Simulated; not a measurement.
# Run report: LaPt3, single-point calculation

The run: single-point calculation of LaPt3 (Pm-3m, 4 atoms in the cell). Method and program: DFT, r2SCAN, plane waves, PAW, no spin polarisation.

The structure was built on a prototype by a generator; it need not be a known phase. Figures and captions count atoms from 1; the log counts them from 0 in places.

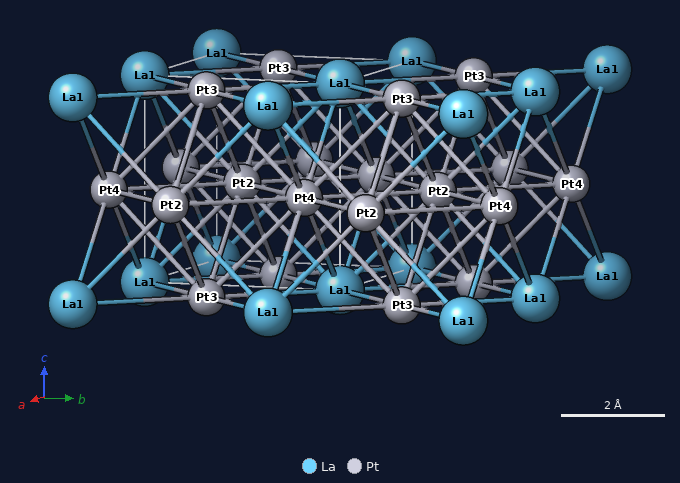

Figure 1. The input geometry (ball-and-stick view of the cell of the calculation, repeated 2 × 2 × 1, seen slightly off an axis; atoms are numbered from 1 in the order of the input). An atom can appear more than once, as a periodic image. Near neighbours in the periodic cell (some may lie outside the picture): La has 12 Pt at 2.88 Å; Pt has 4 La at 2.88 Å and 8 Pt at 2.88 Å.

## Input file
```yaml
crystal:
  lattice:
    - [4.0745036845, 0.0, 0.0]
    - [0.0, 4.0745036845, 0.0]
    - [0.0, 0.0, 4.0745036845]
  atoms:
    - { symbol: La, position: [0.0, 0.0, 0.0] }
    - { symbol: Pt, position: [0.0, 0.5, 0.5] }
    - { symbol: Pt, position: [0.5, 0.5, 0.0] }
    - { symbol: Pt, position: [0.5, 0.0, 0.5] }
basis:
  ecutwfc: 500
  ecutrho_ratio: 4
kpoints:
  mp_grid: { grid: [3, 3, 3] }
hamiltonian:
  xc: r2scan
scf:
  occupations: { method: gaussian, width: 0.05 }
output:
  forces: true
  stress: true
```

Hardware: 4 threads of Arm Neoverse V1, 24 GiB of memory available, shared host.

Run as:
```bash
dft run input.yaml --threads 4 --pin off --max-ram 9216MiB --backend cpu --events-out ev --progress --plain --runs-dir out
```

## The program's output
```
Engine: dft, aarch64-unknown-linux-gnu
Pseudopotentials: kind: paw
Pseudopotential: La, paw, valence charge 11, recommended cutoff 500 eV (meta_gga), La.paw
Pseudopotential: Pt, paw, valence charge 18, recommended cutoff 500 eV (meta_gga), Pt.paw
Functional definition: r2SCAN
  parameter k0 = 0.174
  parameter k1 = 0.065
  parameter a1 = 4.9479
  exchange = r2scan_x(k0 = k0, k1 = k1, a1 = a1)
  correlation = r2scan_c
Crystal: 4 atoms, lattice volume = 67.643 Å³
Basis set: ecut = 500 eV, 1743 PW (Γ), exchange–correlation on 120×120×120 points (64 copies of the dense FFT grid, shifted against one another)
Bands: 39, of which v1, the nominal top of the filled ones, is band 33 counted from 1 (32 counted from 0)
Symmetry: 48 space group operations
Space group: Pm-3m (ITA 221), of the structure as read, at distance tolerance 4.1e-5 Å
k-points: 4 of 27
Non-local potential: La, projectors of the file, l = 0: 3, l = 1: 2, l = 2: 2, l = 3: 3
Non-local potential: Pt, projectors of the file, l = 0: 3, l = 1: 2, l = 2: 2, l = 3: 1
PAW form: soft (Blöchl's): semilocal exchange-correlation on the pseudo side does not see the compensation charge
PAW frozen core: La, regenerated for the run's functional (the file was generated under x = pbe(κ = 0.804, μ = 0.2195149727645171), c = pbe(β = 0.06672455060314922))
PAW frozen core: Pt, regenerated for the run's functional (the file was generated under x = pbe(κ = 0.804, μ = 0.2195149727645171), c = pbe(β = 0.06672455060314922))
PAW one-centre angular grid: La, 974 points (default); XC on 160 Gauss nodes
PAW one-centre angular grid: Pt, 590 points (default); XC on 160 Gauss nodes
Initial density: superposition of atomic densities (neutral atoms: chi_scale 0, normalization atom), corrected by the library's trained network
Initial wavefunctions: pseudopotential atomic-orbital guess
Functional: x = r2scan, c = r2scan; τ floored in thin density (d = 2e-4 eV/Å³)
SCF iter   1: F=—  HF=-43878.217935 eV  |F-HF|=—  |Δ(HF+E_count)|=         —  Δρ=1.91e-2  dr2=4.13e-1  dr2_τ=7.37e-2  ethr=1.77e-3  ⟨swp⟩=5.5  Hψ=522  notcnv=0
preconditioner: auto → Kerker (q_TF=auto, 2.710 Å⁻¹)  [metal: Δε(μ)=0.003 eV  Ē_g=8.828 eV  σ=0.050 eV  W_gap=0.03  n_scr=26 (ndim 8)  ℏωp=28.2 eV  f_vac=0.000  D(μ)=7.52/eV (n_scr^D=92)]
SCF iter   2: F=—  HF=-43878.307772 eV  |F-HF|=—  |Δ(HF+E_count)|=   8.98e-2  Δρ=8.15e-3  dr2=8.69e-2  dr2_τ=6.10e-3  ethr=6.35e-4  ⟨swp⟩=3.8  Hψ=295  notcnv=0  defer=7
SCF iter   3: F=—  HF=-43878.300215 eV  |F-HF|=—  |Δ(HF+E_count)|=   7.56e-3  Δρ=2.66e-3  dr2=5.67e-3  dr2_τ=3.64e-4  ethr=1.34e-4  ⟨swp⟩=3.0  Hψ=259  notcnv=0  defer=7
SCF iter   4: F=—  HF=-43878.300918 eV  |F-HF|=—  |Δ(HF+E_count)|=   7.03e-4  Δρ=7.63e-4  dr2=8.81e-4  dr2_τ=3.05e-5  ethr=8.73e-6  ⟨swp⟩=2.0  Hψ=243  notcnv=0  defer=7
SCF iter   5: F=—  HF=-43878.300983 eV  |F-HF|=—  |Δ(HF+E_count)|=   6.50e-5  Δρ=2.42e-4  dr2=2.96e-5  dr2_τ=2.39e-6  ethr=1.36e-6  ⟨swp⟩=2.0  Hψ=256  notcnv=0  defer=7
SCF iter   6: F=—  HF=-43878.301018 eV  |F-HF|=—  |Δ(HF+E_count)|=   3.54e-5  Δρ=5.66e-5  dr2=3.06e-6  dr2_τ=2.72e-7  ethr=4.55e-8  ⟨swp⟩=2.0  Hψ=256  notcnv=0  defer=7
SCF iter   7: F=—  HF=-43878.301019 eV  |F-HF|=—  |Δ(HF+E_count)|=   8.42e-7  Δρ=2.09e-5  dr2=5.03e-7  dr2_τ=5.01e-8  ethr=4.70e-9  ⟨swp⟩=2.0  Hψ=215  notcnv=0  defer=7
SCF iter   8: F=-43878.301019 eV  HF=-43878.301019 eV  |F-HF|=1.85e-8  |Δ(HF+E_count)|=   1.17e-7  Δρ=6.33e-6  dr2=3.00e-8  dr2_τ=9.67e-10  ethr=1.54e-10  ⟨swp⟩=4.8  Hψ=567  notcnv=0
SCF 1 converged in 8 iterations: F = -43878.301019 eV  dr2 = 3.00e-8
  greatest PAW one-centre occupation: 1.000 electrons in one spin orbital (limit 2), on the Pt atom at site 3 (counted from 0), in its partial waves of l = 0
SCF converged after 8 iterations
Free energy (F): -43878.301019 eV
Harris-Foulkes:  -43878.301019 eV  (|F-HF|=1.85e-8)
Internal energy: -43878.291622 eV  (E = F + TS)
E sigma→0 (E₀):  -43878.296321 eV
Entropy (-TS):   -0.009397 eV (-2.349 meV/atom)
Fermi energy:    21.700277 eV
--- Per-component energies (eV) ---
  E_band       = -445.630194
  E_kinetic    = 2128.457840
  E_local      = -5263.458964  (includes V_loc(G=0)·N_el)
  E_nonlocal   = 702.910176
  E_hartree    = 2030.059758
  E_xc         = -890.862323
  E_vxc        = -1185.632868  (∫ρ·V_xc dr)
  E_paw        = -33880.984434  (= ΣΔE_a)
  E_vpaw       = -961.941769  (= ΣTr[D̂ρ^β])
  E_aug_tail   = 0.000393  (compensation charges beyond the density's cutoff)
  E_vtau       = 73.911491  (kinetic-family band-sum trace: ∫τ·v_τ [+ j·A + Jᵃ·Aᵃ] dr)
  E_ewald      = -8703.788097
  E_core_change = -0.625971  (= ΣΔE_core)
  E_smearing   = -0.009397  (= −TS)
  E_closure    = 0.000000  (closes the sum)
  Σ components = -43878.301019   (vs F -43878.301019, Δ=0.00e0)
--- Forces (eV/Å), atoms counted from 1 ---
  atom   1  La    -0.00000000     0.00000000     0.00000000
  atom   2  Pt     0.00000000     0.00000000     0.00000000
  atom   3  Pt     0.00000000    -0.00000000    -0.00000000
  atom   4  Pt     0.00000000    -0.00000000    -0.00000000
  max |Σ_I F_I| component: 2.04e-28 eV/Å
--- Stress (GPa, compression-positive) ---
       19.907228      -0.000000       0.000000
       -0.000000      19.907228       0.000000
        0.000000       0.000000      19.907228
  P = ⅓ Tr σ = 19.9072 GPa (199.072 kbar)
```

## Key numbers

- outcome: converged
- space group (tolerance 0.01 Å): Pm-3m (221)
- electrons treated: 65
- free energy: −43878.3010 eV
- Fermi energy: 21.700 eV
- pressure: 19.91 GPa
- largest force (length of the vector): under 0.001 eV/Å
- wall time: 1.7 s (CPU time 3.2 s)
- peak memory: 0.44 GiB

## Remarks

Settings chosen away from the usual ones: kpoints.mp_grid.grid = [3, 3, 3]. These settings are looser than, or depart from, a standard set-up, so the numbers are not reference values for this system. Spin–orbit coupling is left out, which matters for Pt.
